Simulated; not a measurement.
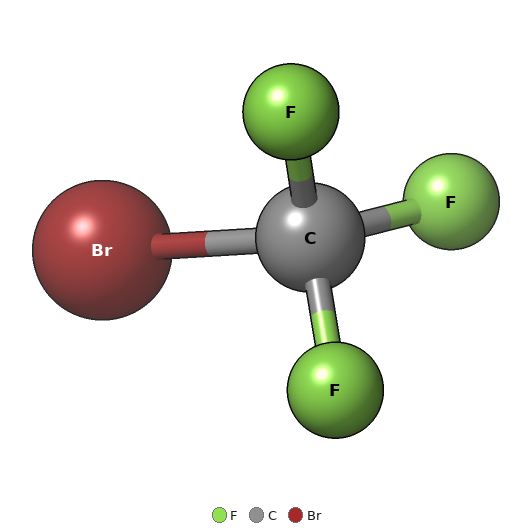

A ball-and-stick model of a molecule. Every bond is drawn as one stick, whatever its order.

The geometry was computed by an optimisation with PBE0-D4/def2-TZVP.

What is the molecular formula?

Answer. CBrF₃, 5 atoms: 1 carbon, 1 bromine and 3 fluorine.

What is the point group of this geometry?

Answer. C3v.

The parts below concern this one geometry. Atoms keep their numbers from picture to picture.

## Geometry

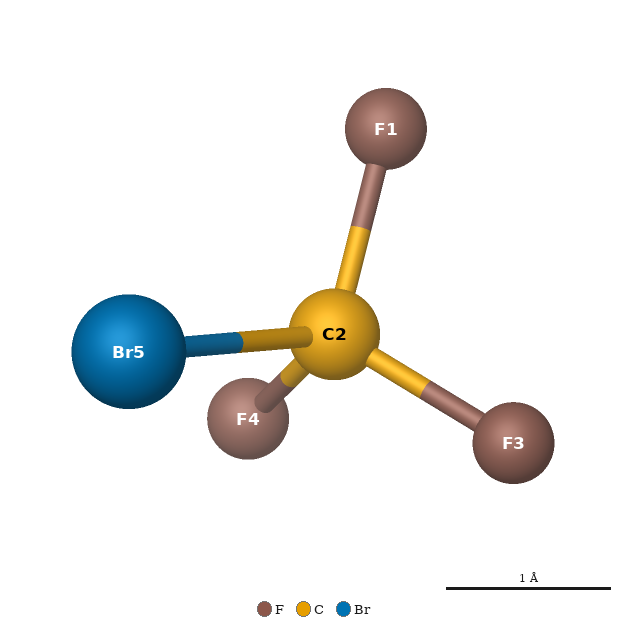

The atoms are numbered.

What is the geometry at C2?

Answer. C2 has 4 neighbours (F1 at 1.32, F3 at 1.32, F4 at 1.32, Br5 at 1.93 Å); the arrangement is tetrahedral.

## Dipole moment

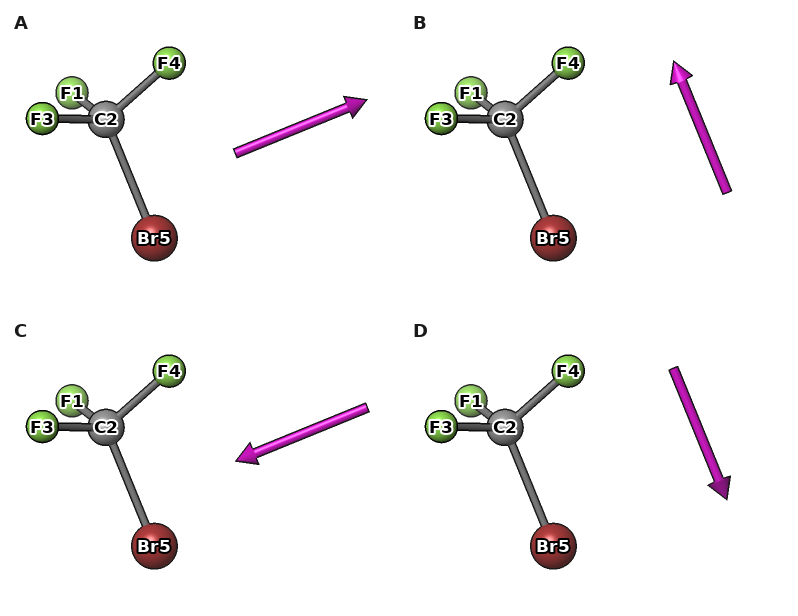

The same molecule four times, each with an arrow. Method: RKS ωB97M-V/def2-TZVPP.

Which arrow points along the dipole moment, from the negative to the positive end?

Answer. D. The dipole moment is 0.42 D; it points from the side of F1, F3, F4 to the side of Br5 (the outermost atoms at the two ends).

## Thermal motion

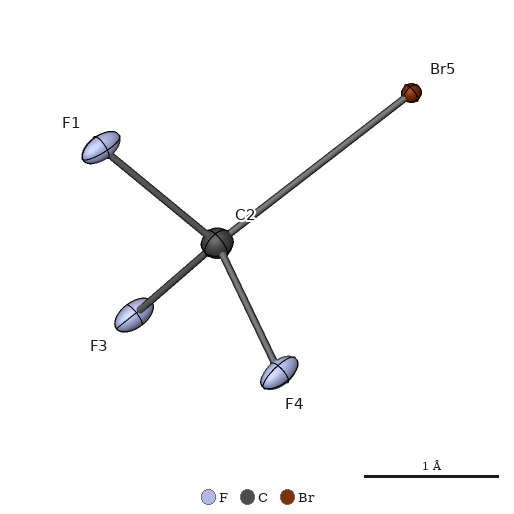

Displacement ellipsoids at the 50 % level, enlarged 2 times, from the internal vibrations of the free molecule (harmonic, no overall translation or rotation; no half-axis is drawn under 0.075 Å). Vibrations computed with RKS PBE0-D4/def2-TZVP. Temperature: 298 K.

List U_eq and the three principal root-mean-square amplitudes for each kind of atom.

```csv
atom,U_eq (Å²),rms amplitudes (Å)
"F1, F3, F4",0.0016,"0.030, 0.031, 0.055"
C2,0.0015,"0.038, 0.038, 0.039"
Br5,0.00019,"0.010, 0.010, 0.020"
```

## Charges

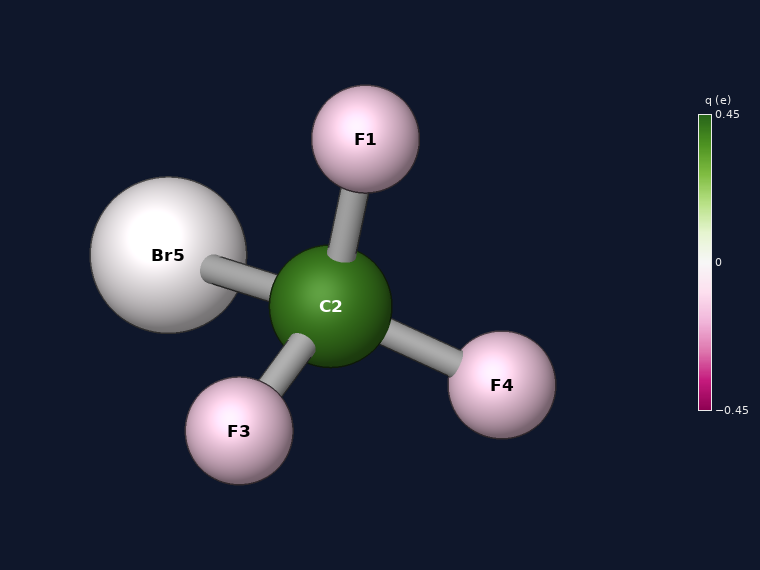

Atoms are coloured by their Mulliken charges. Method: RKS ωB97M-V/def2-TZVPP.

Give the Mulliken charges atom by atom.

| atom | value (e) |
| --- | --- |
| F1 | −0.13 |
| C2 | 0.40 |
| F3 | −0.13 |
| F4 | −0.13 |
| Br5 | −0.02 |

Mulliken values depend strongly on the basis set and can even reverse the polarity of a bond.

Wall time of the runs with 5 atoms in the input: wB97M-V/def2-TZVPP single point, 5.5 s; PBE0-D4/def2-TZVP relaxation, 11 s; PBE0-D4/def2-TZVP vibrational analysis, 26 s. They ran on 4 threads of Arm Neoverse V2. Launch command: `dft run in.yaml --threads 4 --pin off --events-out ev --progress --plain --max-ram 10444MiB`. This isn't a like-for-like benchmark. The hosts were shared, and the program was a development build.
